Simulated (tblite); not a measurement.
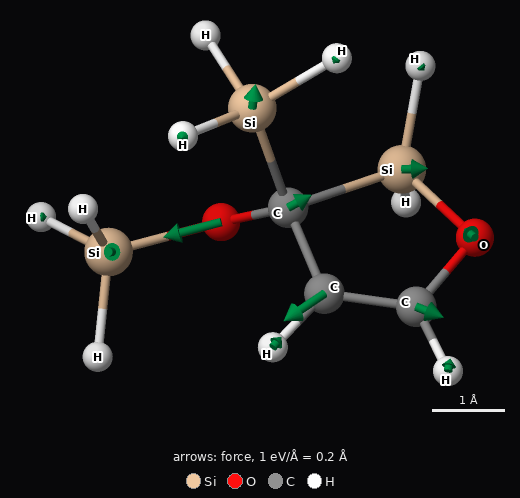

Starting geometry of C$_{3}$H$_{10}$O$_{2}$Si$_{3}$ with the computed forces as green arrows. Style: ball-and-stick. Shown face on.

The calculation used GFN2-xTB geometry optimisation, gas phase in tblite 0.8.0. 

**Is this structure relaxed? If not, where do the atoms go?**

It isn't relaxed: the largest force vector, on an O atom, is 4.21 eV/Å. The final displacements have little in common with the starting forces (cosine between the two patterns 0.12). The energy falls by 103.8 kJ/mol in 199 geometry steps. An H atom moves most after the best rigid fit: 2.18 Å. By element the largest moves are H 2.18 Å, O 1.00 Å, Si 0.64 Å, C 0.62 Å. Near-neighbour distances that change, for instance: Si–Si 3.233 → 4.174 Å, O–Si 1.750 → 1.651 Å, O–Si 1.707 → 1.614 Å, C–O 1.359 → 1.430 Å. Bond angles that change, for instance: Si–O–C 115.9° → 130.1°, O–C–Si 111.4° → 101.5°, Si–C–Si 107.1° → 117.0°. Among other motions, torsion angles change about C–O by about 105°, O–Si by about 35°.

Run time: the GFN2-xTB geometry optimisation behind this (18 atoms in its input) needed 3.3 s (wall time) on one thread of Arm Neoverse N1, with a peak memory of 0.18 GiB. The host was shared with other jobs.
